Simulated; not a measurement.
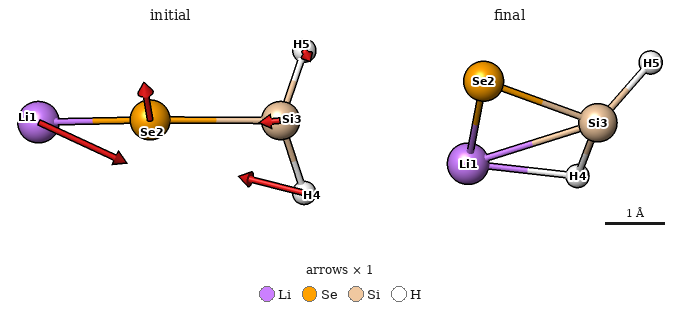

The structure of LiSiH$_{2}$Se (multiplicity 2) before (left) and after (right) a relaxation, at one scale. The red arrows give the displacements, at their true length.

Style: ball-and-stick. Shown face on.

All numbers below come from an electronic-structure code, UKS PBE0-D4/def2-TZVP. (force threshold 0.005 eV/Å; at most 200 steps)

> What changed between the two?

The largest move after the best rigid fit is that of Li1, 1.68 Å. By element the largest moves are Li 1.68 Å, H 1.28 Å, Se 0.83 Å, Si 0.39 Å. Near-neighbour distances that change, for instance: Li1–H4 4.683 → 1.877 Å, Li1–Si3 4.221 → 2.545 Å, Si3–H4 1.463 → 1.554 Å, Li1–Se2 2.267 → 2.328 Å. New bonds form: Li1–H4 (4.68 → 1.88 Å). Bond angles that change, for instance: Li1–Se2–Si3 139.1° → 68.2°, H4–Si3–H5 111.7° → 102.0°, Se2–Si3–H5 109.8° → 117.1°. Among other motions, torsion angles change about Se2–Si3 by about 55°. After 20 accepted moves (22 points after the start) the energy has fallen by 53.7 kJ/mol. Largest force component: 0.73 eV/Å at the start, 0.0042 eV/Å at the end. The line search rejected the trial steps at points 8, 20 of the run, counted from 0.

Run time: the PBE0-D4/def2-TZVP relaxation behind this (5 atoms in its input) took 1.7 min (wall time) on 2 threads of Arm Neoverse V1. The command was `dft run in.yaml --threads 2 --pin off --events-out ev --progress --plain --max-ram 4352MiB`. The host was shared with other jobs. The program was a development build.
